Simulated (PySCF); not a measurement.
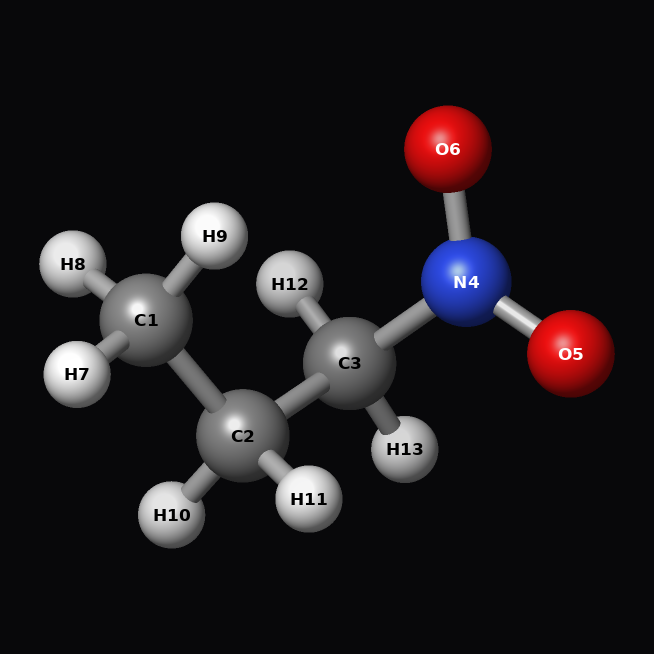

The geometry was computed by an optimisation with GFN2-xTB. No frequency run is at hand to confirm it as a minimum. Properties computed with B3LYP/pcJ-1 indirect spin-spin coupling, non-relativistic, gas phase (PySCF 2.14.0). Isotopes: 13C, 1H, 15N, 17O.

Give the spin–spin coupling constants of these pairs, with the number of bonds between them: C3/N4, N4/O6, N4/O5, C2/N4, N4/H13, N4/H10, N4/H11.

```
   pair  bonds apart  J (Hz)
 C3, N4            1   −11.5
 N4, O6            1   −43.5
 N4, O5            1   −43.5
 C2, N4            2     0.8
N4, H13            2     0.8
N4, H10            3    −6.7
N4, H11            3    −2.1
```

The B3LYP/pcJ-1 indirect spin-spin coupling run behind this (13 atoms in its input) took 35 s (wall time) on one thread (processor not recorded).
